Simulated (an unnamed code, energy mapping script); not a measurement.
# MnS in the zinc-blende structure: energy mapping under PBE+U (4 eV), part 2 of 3

Wanted: the magnetic order of MnS in the zinc-blende structure, its couplings and an estimate of its ordering temperature, by PBE+U (4 eV).

PBE with U = 4 eV on Mn d, ortho-atomic projectors; plane waves, U on orthogonalised atomic orbitals unless named otherwise, collinear spin, no spin–orbit coupling.

So far. Step 4 (Run 1 (parallel; cell A, 4 atoms)): The run ends ferromagnetic.

## (5) Order 2: compensated +−, cell A of 4 atoms

This order reverses 6 of the 12 neighbours at 4.07 Å, 6 of the 6 neighbours at 5.75 Å and 12 of the 24 neighbours at 7.05 Å, counted for an average magnetic atom.

The input, input.yaml:

```yaml
crystal:
  lattice:
    - [0.0, -2.876820651, -2.876820651]
    - [-2.876820651, 0.0, -2.876820651]
    - [2.876820651, 2.876820651, -5.753641302]
  atoms:
    - { symbol: Mn, position: [0.5, 0.5, 0.5], spin: 4.5 }
    - { symbol: Mn, position: [0.0, 0.0, 0.0], spin: -4.5 }
    - { symbol: S, position: [0.125, 0.125, 0.625] }
    - { symbol: S, position: [0.625, 0.625, 0.125] }
magnetization:
  spin_polarized: true
kpoints:
  mp_grid: { grid: [7, 7, 7] }
hamiltonian:
  xc: pbe
  hubbard:
    sites:
      - { species: Mn, l: d, u_eff: 4.0 }
      - { site: 0, l: d, u_eff: 4.0, starting_ns: [{ spin: up, occupation_matrix: mn1_major }, { spin: down, occupation_matrix: mn1_minor }] }
      - { site: 1, l: d, u_eff: 4.0, starting_ns: [{ spin: up, occupation_matrix: mn1_minor }, { spin: down, occupation_matrix: mn1_major }] }
    projectors: ortho-atomic
    occupation_matrices:
      mn1_major:
        matrix:
          - [0.997, 0.0, 0.0, 0.0, 0.0]
          - [0.0, 0.995, 0.0, 0.0, 0.0]
          - [0.0, 0.0, 0.995, 0.0, 0.0]
          - [0.0, 0.0, 0.0, 0.997, 0.0]
          - [0.0, 0.0, 0.0, 0.0, 0.995]
      mn1_minor:
        matrix:
          - [0.022, 0.0, 0.0, 0.0, 0.0]
          - [0.0, 0.069, 0.0, 0.0, 0.0]
          - [0.0, 0.0, 0.069, 0.0, 0.0]
          - [0.0, 0.0, 0.0, 0.022, 0.0]
          - [0.0, 0.0, 0.0, 0.0, 0.069]
scf:
  occupations: { method: fermi_dirac, width: 0.05 }
output:
  eigenvalues: true
  write_density: true
  write_potential: true
  elf: true
  volumetric_format: npy
```

Command:

```
dft run input.yaml --threads 4 --pin off --max-ram 8192MiB --backend cpu --events-out ev --progress --plain --runs-dir out
```

Numbers of over 12 decimals in the logs are rounded to 6 here.

The program printed:

```text
[...]
Crystal: 4 atoms, lattice volume = 95.235 Å³
Basis set: ecut = 420 eV, 1853 PW (Γ)
Bands: 31, of which v1, the nominal top of the filled ones, is band 21 counted from 1 (20 counted from 0)
Symmetry: 6 space group operations
[...]
k-points: 44 of 343 (time reversal used)
[...]
Starting moments: Σ|m| = 9 μB on 2 of 4 sites
Starting magnetic order: antiferromagnet; a translation exchanges its spin sublattices: spin-degenerate at every k-point
[...]
SCF iter   1: F=—  HF=-9602.684298 eV  |F-HF|=—  |Δ(HF+E_count)|=         —  Δρ=4.20e-2 (↑4.20e-2 ↓4.20e-2)  dr2=4.52e0  dr2_m=3.57e-1  M=0.000 μB ∫|m|=9.531 μB  β_m=1.00  ethr=3.10e-3  ⟨swp⟩=5.6  Hψ=5486  notcnv=0
[...]
SCF iter  13: F=-9602.468144 eV  HF=-9602.468144 eV  |F-HF|=3.78e-9  |Δ(HF+E_count)|=   2.84e-7  Δρ=2.10e-6 (↑2.10e-6 ↓2.10e-6)  dr2=1.09e-8  dr2_m=6.76e-10  M=0.000 μB ∫|m|=9.806 μB  ethr=2.38e-10  ⟨swp⟩=7.7  Hψ=5226  notcnv=0
SCF 1 converged in 13 iterations: F = -9602.468144 eV  dr2 = 1.09e-8
[...]
SCF converged after 13 iterations
Magnetization: 0.0000 μB (21.0000 up, 21.0000 down)
Absolute magnetization: 9.8062 μB (∫|ρ↑−ρ↓|, with the PAW one-centre terms)
[...]
Per-site moments (μB) at R_I (Å): [(4.387822, 1.027702), (-4.387822, 1.027702), (0.013365, 1.027702), (-0.013365, 1.027702)]
Free energy (F): -9602.468144 eV
[...]
Internal energy: -9602.468144 eV  (E = F + TS)
E sigma→0 (E₀):  -9602.468144 eV
Fermi energy:    6.672308 eV
[...]
--- Specified on-site occupations, and those of the state reported ---
  electrons in the specified blocks: 10.4600 specified, 10.5088 found
[...]
--- Band table (eV; the first three rows and the last of 88) ---
  k-point 0 ↑: bands = [... 17 lower, 3.9477, 4.9771, 5.5684, 5.5684, 7.6482, 9.1710, 9.1710, 9.4496, ... 6 higher]
  k-point 1 ↑: bands = [... 17 lower, 3.9451, 4.8073, 5.5665, 5.5665, 7.8501, 9.1761, 9.1761, 9.4559, ... 6 higher]
  k-point 2 ↑: bands = [... 17 lower, 3.9392, 4.4370, 5.5624, 5.5624, 8.3118, 9.1870, 9.1870, 9.4545, ... 6 higher]
  k-point 43 ↓: bands = [... 17 lower, 3.1305, 3.6701, 3.9846, 4.2462, 8.4527, 8.8113, 9.1274, 9.4079, ... 6 higher]
Occupation matrices written to <dir>
```

The job ended after 4.4 s (4 threads of Arm Neoverse V2, shared host; peak memory 0.48 GiB; 17 s of CPU time).

Spin moment in the sphere by atom:

```
atom  spin moment in the sphere (μB)
 Mn1                            4.39
 Mn2                           -4.39
  S3                            0.01
  S4                           -0.01
```

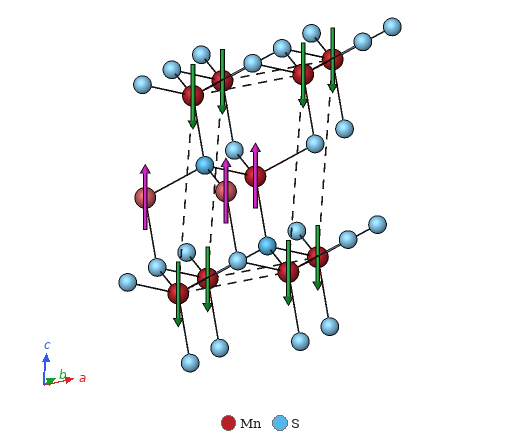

Spin moment in the sphere as arrows, the longest 4.39 μB. Up and down stand for the sign. Arrows give size and sign along the axis of quantisation, drawn up and down the page. The two directions have two colours. Some periodic images of atoms are drawn too.

The run ends antiferromagnetic, 50.64 meV a magnetic atom below the parallel order of its cell.

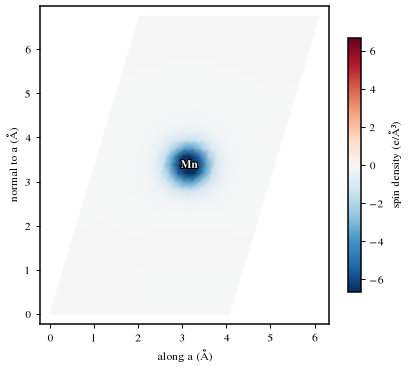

Spin density in the ac plane at fractional y = 0.000, with atoms of Mn within 0.2 Å of it. The map starts off the cell's origin, so that atoms lie inside it.

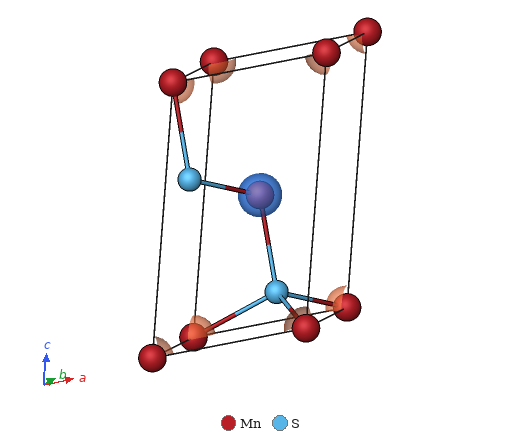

Surfaces of spin density = ±1.6 e/Å³, which hold about 50 % of the integral of its size. The two colours are the two signs. Bonds to atoms that aren't drawn are left out.

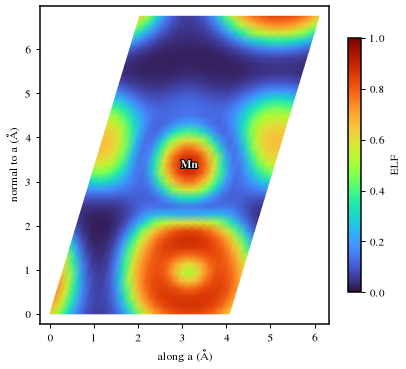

ELF in the ac plane at fractional y = 0.000, with atoms of Mn within 0.2 Å of it. It is the smooth field of the valence electrons, not physical close to the nuclei. The map starts off the cell's origin, so that atoms lie inside it.

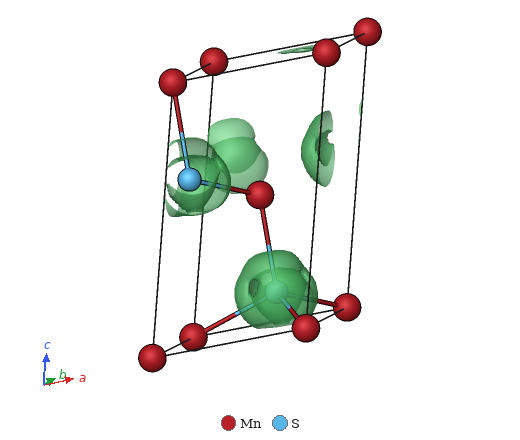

Surface of ELF = 0.82. Bonds to atoms that aren't drawn are left out.

## (6) Another try at this order

The input is changed once more, to see how this run answers a poor choice.

input.yaml: that of step 5 with these lines changed.

```diff
@@ -39,7 +39,5 @@
   occupations: { method: fermi_dirac, width: 0.05 }
+  mixing: { algorithm: anderson, beta: 1.0, ndim: 1, preconditioner: none }
+  max_iter: 50
 output:
   eigenvalues: true
-  write_density: true
-  write_potential: true
-  elf: true
-  volumetric_format: npy
```

The program printed:

```text
Engine: dft, aarch64-unknown-linux-gnu
Pseudopotentials: kind: paw
Pseudopotential: Mn, paw, valence charge 15, recommended cutoff 420 eV (normal), Mn.paw
Pseudopotential: S, paw, valence charge 6, recommended cutoff 420 eV (normal), S.paw
Functional definition: PBE
  parameter kappa = 0.804
  parameter beta = 0.066725
  exchange = pbe_x(kappa = kappa, mu = beta*pi^2/3)
  correlation = pbe_c(beta = beta)
Crystal: 4 atoms, lattice volume = 95.235 Å³
Basis set: ecut = 420 eV, 1853 PW (Γ)
Bands: 31, of which v1, the nominal top of the filled ones, is band 21 counted from 1 (20 counted from 0)
Symmetry: 6 space group operations
Space group: R3m (ITA 160), of the structure as read, at distance tolerance 4.6e-5 Å
Magnetic group: BNS 160.68 (UNI 1298), of the structure as read, at distance tolerance 4.6e-5 Å
k-points: 44 of 343 (time reversal used)
Non-local potential: Mn, projectors of the file, l = 0: 3, l = 1: 2, l = 2: 3, l = 3: 1
Non-local potential: S, projectors of the file, l = 0: 2, l = 1: 2, l = 2: 2
[...]
SCF iter  47: F=—  HF=-17810.239725 eV  |F-HF|=—  |Δ(HF+E_count)|=    2.01e3  Δρ=1.58e0 (↑1.58e0 ↓1.58e0)  dr2=1.07e4  dr2_m=3.47e-7  M=0.000 μB ∫|m|=0.001 μB  β_m=1.00  ethr=3.10e-3  ⟨swp⟩=16.0  Hψ=25884  notcnv=0  defer=214
SCF iter  48: F=—  HF=-15802.139612 eV  |F-HF|=—  |Δ(HF+E_count)|=    2.01e3  Δρ=1.58e0 (↑1.58e0 ↓1.58e0)  dr2=1.07e4  dr2_m=9.86e-8  M=0.000 μB ∫|m|=0.000 μB  β_m=1.00  ethr=3.10e-3  ⟨swp⟩=33.7  Hψ=64467  notcnv=0
SCF iter  49: F=—  HF=-17810.599711 eV  |F-HF|=—  |Δ(HF+E_count)|=    2.01e3  Δρ=1.58e0 (↑1.58e0 ↓1.58e0)  dr2=1.07e4  dr2_m=1.46e-9  M=0.000 μB ∫|m|=0.000 μB  β_m=1.00  ethr=3.10e-3  ⟨swp⟩=22.2  Hψ=44490  notcnv=0
SCF iter  50: F=—  HF=-15802.343064 eV  |F-HF|=—  |Δ(HF+E_count)|=    2.01e3  Δρ=1.58e0 (↑1.58e0 ↓1.58e0)  dr2=1.07e4  dr2_m=9.18e-10  M=0.000 μB ∫|m|=0.000 μB  β_m=1.00  ethr=3.10e-3  ⟨swp⟩=34.1  Hψ=69337  notcnv=0
Occupation matrices written to <dir>
Error: did not converge after 50 iterations: dr2 = 1.07e4 (threshold 1.00e-7), under the density mixer `anderson`; raise `scf.max_iter`, which need not help a stalled SCF, or adjust the mixing (`scf.mixing`) or, under a smearing, its width (`scf.occupations.width`, in either direction: another width is another result); this SCF holds its density and magnetisation to the symmetry operations that it keeps, and cannot e [...]
```

Elapsed: 1.8 min, on 4 threads; peak memory 0.47 GiB.

The run stopped without converging, so none of its numbers is a property of the system.

The program's message: “Error: did not converge after 50 iterations: dr2 = 1.07e4 (threshold 1.00e-7), under the density mixer `anderson`; raise `scf.max_iter`, which need not help a stalled SCF, or adjust the mixing (`scf.m …”

The fault put into the input: mixing far too strong (scf.mixing).

## (7) Run 3 (parallel; cell B, 4 atoms)

The parallel order again, as the reference for this cell.

This run holds the same structure in another cell (c 7.047 → 5.754 Å, α 73.2 → 90.0°, β 73.2 → 90.0°, γ 60.0 → 90.0°).

The input, input.yaml:

```yaml
crystal:
  lattice:
    - [0.0, -2.876820651, -2.876820651]
    - [0.0, 2.876820651, -2.876820651]
    - [5.753641302, 0.0, 0.0]
  atoms:
    - { symbol: Mn, position: [0.5, 0.5, 0.5], spin: 4.5 }
    - { symbol: Mn, position: [0.0, 0.0, 0.0], spin: 4.5 }
    - { symbol: S, position: [0.0, 0.5, 0.75] }
    - { symbol: S, position: [0.5, 0.0, 0.25] }
magnetization:
  spin_polarized: true
kpoints:
  mp_grid: { grid: [6, 6, 5] }
hamiltonian:
  xc: pbe
  hubbard:
    sites:
      - { species: Mn, l: d, u_eff: 4.0 }
      - { site: 0, l: d, u_eff: 4.0, starting_ns: [{ spin: up, occupation_matrix: mn1_major }, { spin: down, occupation_matrix: mn1_minor }] }
      - { site: 1, l: d, u_eff: 4.0, starting_ns: [{ spin: up, occupation_matrix: mn1_major }, { spin: down, occupation_matrix: mn1_minor }] }
    projectors: ortho-atomic
    occupation_matrices:
      mn1_major:
        matrix:
          - [0.997, 0.0, 0.0, 0.0, 0.0]
          - [0.0, 0.995, 0.0, 0.0, 0.0]
          - [0.0, 0.0, 0.995, 0.0, 0.0]
          - [0.0, 0.0, 0.0, 0.997, 0.0]
          - [0.0, 0.0, 0.0, 0.0, 0.995]
      mn1_minor:
        matrix:
          - [0.022, 0.0, 0.0, 0.0, 0.0]
          - [0.0, 0.069, 0.0, 0.0, 0.0]
          - [0.0, 0.0, 0.069, 0.0, 0.0]
          - [0.0, 0.0, 0.0, 0.022, 0.0]
          - [0.0, 0.0, 0.0, 0.0, 0.069]
scf:
  occupations: { method: fermi_dirac, width: 0.05 }
output:
  eigenvalues: true
```

The program printed:

```text
[...]
Crystal: 4 atoms, lattice volume = 95.235 Å³
Basis set: ecut = 420 eV, 1875 PW (Γ)
Bands: 31, of which v1, the nominal top of the filled ones, is band 21 counted from 1 (20 counted from 0)
Symmetry: 16 space group operations
[...]
k-points: 30 of 180 (time reversal used)
[...]
Starting moments: Σ|m| = 9 μB on 2 of 4 sites
[...]
k-point 0 ↑: bands = [... 17 lower, 1.0372, 1.1939, 1.2566, 2.5037, 3.8600, 3.8600, 6.0793, 6.0793, ... 6 higher]
  k-point 1 ↑: bands = [... 17 lower, 1.0519, 1.0947, 1.1787, 2.9048, 4.0688, 4.0688, 5.4415, 5.8399, ... 6 higher]
  k-point 2 ↑: bands = [... 17 lower, 0.9587, 1.0908, 1.1392, 3.6919, 4.5544, 4.5993, 4.5993, 5.2621, ... 6 higher]
  k-point 29 ↓: bands = [... 17 lower, 8.0721, 8.7795, 8.7795, 9.4014, 9.4014, 9.4483, 9.4483, 9.8874, ... 6 higher]
Occupation matrices written to <dir>
[key lines of the parts left out:]
SCF converged after 12 iterations
Magnetization: 10.0000 μB (26.0000 up, 16.0000 down)
Free energy (F): -9602.366473 eV
Fermi energy:    6.697809 eV
```

Run time: 5.6 s. Hardware: 4 threads; peak memory 0.43 GiB; 21 s of CPU time.

The run ends ferromagnetic. For each magnetic atom its energy differs from the parallel run of the first cell by 0.20 meV, an error that one common reference would have brought in.

## (8) Order 4: compensated +−, cell B of 4 atoms

This order reverses 8 of the 12 neighbours at 4.07 Å, 0 of the 6 neighbours at 5.75 Å and 16 of the 24 neighbours at 7.05 Å, counted for an average magnetic atom.

input.yaml: that of step 7 with these lines changed.

```diff
@@ -7,3 +7,3 @@
     - { symbol: Mn, position: [0.5, 0.5, 0.5], spin: 4.5 }
-    - { symbol: Mn, position: [0.0, 0.0, 0.0], spin: 4.5 }
+    - { symbol: Mn, position: [0.0, 0.0, 0.0], spin: -4.5 }
     - { symbol: S, position: [0.0, 0.5, 0.75] }
@@ -20,3 +20,3 @@
       - { site: 0, l: d, u_eff: 4.0, starting_ns: [{ spin: up, occupation_matrix: mn1_major }, { spin: down, occupation_matrix: mn1_minor }] }
-      - { site: 1, l: d, u_eff: 4.0, starting_ns: [{ spin: up, occupation_matrix: mn1_major }, { spin: down, occupation_matrix: mn1_minor }] }
+      - { site: 1, l: d, u_eff: 4.0, starting_ns: [{ spin: up, occupation_matrix: mn1_minor }, { spin: down, occupation_matrix: mn1_major }] }
     projectors: ortho-atomic
```

The program printed:

```text
[...]
Crystal: 4 atoms, lattice volume = 95.235 Å³
Basis set: ecut = 420 eV, 1875 PW (Γ)
Bands: 31, of which v1, the nominal top of the filled ones, is band 21 counted from 1 (20 counted from 0)
Symmetry: 8 space group operations
[...]
k-points: 30 of 180 (time reversal used)
[...]
Starting moments: Σ|m| = 9 μB on 2 of 4 sites
[...]
k-point 0 ↑: bands = [... 17 lower, 3.4998, 4.8678, 5.1325, 5.1325, 7.6734, 8.6957, 8.8896, 9.3043, ... 6 higher]
  k-point 1 ↑: bands = [... 17 lower, 3.5423, 4.5800, 5.0993, 5.0993, 8.1248, 8.8693, 9.0156, 9.3032, ... 6 higher]
  k-point 2 ↑: bands = [... 17 lower, 3.6153, 4.1596, 5.0412, 5.0412, 8.8393, 9.1488, 9.3015, 9.5400, ... 6 higher]
  k-point 29 ↓: bands = [... 17 lower, 3.1750, 3.3817, 3.3817, 3.5752, 8.6157, 8.6157, 9.1061, 9.3844, ... 6 higher]
Occupation matrices written to <dir>
[key lines of the parts left out:]
SCF converged after 13 iterations
Magnetization: 0.0000 μB (21.0000 up, 21.0000 down)
Free energy (F): -9602.498424 eV
Fermi energy:    6.465756 eV
```

The job ended after 3.1 s (4 threads; peak memory 0.42 GiB; 12 s of CPU time).

The run ends antiferromagnetic, 65.98 meV a magnetic atom below the parallel order of its cell.

## (9) Parallel start in cell C (6 atoms)

A new cell needs its own zero of energy.

The input, input.yaml:

```yaml
crystal:
  lattice:
    - [0.0, 2.876820651, 2.876820651]
    - [-2.876820651, 0.0, -2.876820651]
    - [-5.753641302, -5.753641302, 5.753641302]
  atoms:
    - { symbol: Mn, position: [0.0, 0.0, 0.0], spin: 4.5 }
    - { symbol: Mn, position: [0.333333333, 0.666666667, 0.666666667], spin: 4.5 }
    - { symbol: Mn, position: [0.666666667, 0.333333333, 0.333333333], spin: 4.5 }
    - { symbol: S, position: [0.333333333, 0.666666667, 0.916666667] }
    - { symbol: S, position: [0.666666667, 0.333333333, 0.583333333] }
    - { symbol: S, position: [0.0, 0.0, 0.25] }
magnetization:
  spin_polarized: true
kpoints:
  mp_grid: { grid: [7, 7, 3] }
hamiltonian:
  xc: pbe
  hubbard:
    sites:
      - { species: Mn, l: d, u_eff: 4.0 }
      - { site: 0, l: d, u_eff: 4.0, starting_ns: [{ spin: up, occupation_matrix: mn1_major }, { spin: down, occupation_matrix: mn1_minor }] }
      - { site: 1, l: d, u_eff: 4.0, starting_ns: [{ spin: up, occupation_matrix: mn1_major }, { spin: down, occupation_matrix: mn1_minor }] }
      - { site: 2, l: d, u_eff: 4.0, starting_ns: [{ spin: up, occupation_matrix: mn1_major }, { spin: down, occupation_matrix: mn1_minor }] }
    projectors: ortho-atomic
    occupation_matrices:
      mn1_major:
        matrix:
          - [0.997, 0.0, 0.0, 0.0, 0.0]
          - [0.0, 0.995, 0.0, 0.0, 0.0]
          - [0.0, 0.0, 0.995, 0.0, 0.0]
          - [0.0, 0.0, 0.0, 0.997, 0.0]
          - [0.0, 0.0, 0.0, 0.0, 0.995]
      mn1_minor:
        matrix:
          - [0.022, 0.0, 0.0, 0.0, 0.0]
          - [0.0, 0.069, 0.0, 0.0, 0.0]
          - [0.0, 0.0, 0.069, 0.0, 0.0]
          - [0.0, 0.0, 0.0, 0.022, 0.0]
          - [0.0, 0.0, 0.0, 0.0, 0.069]
scf:
  occupations: { method: fermi_dirac, width: 0.05 }
output:
  eigenvalues: true
```

The program printed:

```text
[...]
Crystal: 6 atoms, lattice volume = 142.853 Å³
Basis set: ecut = 420 eV, 2793 PW (Γ)
Bands: 46, of which v1, the nominal top of the filled ones, is band 32 counted from 1 (31 counted from 0)
Symmetry: 18 space group operations
[...]
k-points: 20 of 147 (time reversal used)
[...]
Starting moments: Σ|m| = 13.5 μB on 3 of 6 sites
[...]
k-point 0 ↑: bands = [... 28 lower, 1.0687, 1.0687, 2.8692, 2.8692, 5.4108, 5.4108, 5.4108, 5.4108, ... 10 higher]
  k-point 1 ↑: bands = [... 28 lower, 1.1110, 1.1110, 1.8368, 4.0867, 5.2230, 5.2230, 5.3036, 5.7021, ... 10 higher]
  k-point 2 ↑: bands = [... 28 lower, 1.1201, 1.1389, 2.9211, 2.9219, 4.5726, 4.9686, 4.9902, 5.1099, ... 10 higher]
  k-point 19 ↓: bands = [... 28 lower, 8.8684, 8.9049, 9.2120, 9.2703, 9.3132, 9.5443, 9.6239, 9.6851, ... 10 higher]
Occupation matrices written to <dir>
[key lines of the parts left out:]
SCF converged after 13 iterations
Magnetization: 15.0000 μB (39.0000 up, 24.0000 down)
Free energy (F): -14403.550246 eV
Fermi energy:    6.698865 eV
```

Elapsed: 8.7 s, on 4 threads; peak memory 0.54 GiB; 33 s of CPU time.

The run ends ferromagnetic. For each magnetic atom its energy differs from the parallel run of the first cell by 0.02 meV, an error that one common reference would have brought in.

## (10) Order 6: uncompensated ++−, cell C of 6 atoms

This order reverses 4 of the 12 neighbours at 4.07 Å, 4 of the 6 neighbours at 5.75 Å and 12 of the 24 neighbours at 7.05 Å, counted for an average magnetic atom.

input.yaml: that of step 9 with these lines changed.

```diff
@@ -8,3 +8,3 @@
     - { symbol: Mn, position: [0.333333333, 0.666666667, 0.666666667], spin: 4.5 }
-    - { symbol: Mn, position: [0.666666667, 0.333333333, 0.333333333], spin: 4.5 }
+    - { symbol: Mn, position: [0.666666667, 0.333333333, 0.333333333], spin: -4.5 }
     - { symbol: S, position: [0.333333333, 0.666666667, 0.916666667] }
@@ -23,3 +23,3 @@
       - { site: 1, l: d, u_eff: 4.0, starting_ns: [{ spin: up, occupation_matrix: mn1_major }, { spin: down, occupation_matrix: mn1_minor }] }
-      - { site: 2, l: d, u_eff: 4.0, starting_ns: [{ spin: up, occupation_matrix: mn1_major }, { spin: down, occupation_matrix: mn1_minor }] }
+      - { site: 2, l: d, u_eff: 4.0, starting_ns: [{ spin: up, occupation_matrix: mn1_minor }, { spin: down, occupation_matrix: mn1_major }] }
     projectors: ortho-atomic
```

The program printed:

```text
[...]
Crystal: 6 atoms, lattice volume = 142.853 Å³
Basis set: ecut = 420 eV, 2793 PW (Γ)
Bands: 46, of which v1, the nominal top of the filled ones, is band 32 counted from 1 (31 counted from 0)
Symmetry: 6 space group operations
[...]
k-points: 20 of 147 (time reversal used)
[...]
Starting moments: Σ|m| = 13.5 μB on 3 of 6 sites
[...]
k-point 0 ↑: bands = [... 28 lower, 3.9556, 5.3668, 5.3668, 5.4102, 5.8137, 5.8137, 7.5033, 9.0686, ... 10 higher]
  k-point 1 ↑: bands = [... 28 lower, 3.9569, 5.0266, 5.3693, 5.3693, 5.8085, 5.8085, 7.9774, 8.8044, ... 10 higher]
  k-point 2 ↑: bands = [... 28 lower, 3.9092, 4.6910, 5.0047, 5.1390, 5.3243, 5.6210, 8.2857, 9.0154, ... 10 higher]
  k-point 19 ↓: bands = [... 28 lower, 4.2213, 8.2556, 8.5151, 8.7672, 8.9281, 9.1277, 9.3021, 9.4213, ... 10 higher]
Occupation matrices written to <dir>
[key lines of the parts left out:]
SCF converged after 13 iterations
Magnetization: 5.0000 μB (34.0000 up, 29.0000 down)
Free energy (F): -14403.653095 eV
Fermi energy:    6.703632 eV
```

The job ended after 8.4 s (4 threads; peak memory 0.55 GiB; 32 s of CPU time).

The run ends ferrimagnetic, 34.28 meV a magnetic atom below the parallel order of its cell.

(Part 2 of 3 ends here.)

[Logs and program files are shortened in this print: banners, set-up blocks, solver, clock and traceback lines can be left out without a mark of their own.]

[Logs are printed without paths, hosts, clocks, repeated set-up lines and the standing remarks that a program may print on its own settings, such as how far it seeks lower states.]

[Hosts, paths, dates, database ids (printed as entryN), source tags and the programs' standing remarks are cut or masked in the printed files.]

[Where a cell is said to come from a database of computed structures, the database is the Materials Project.]
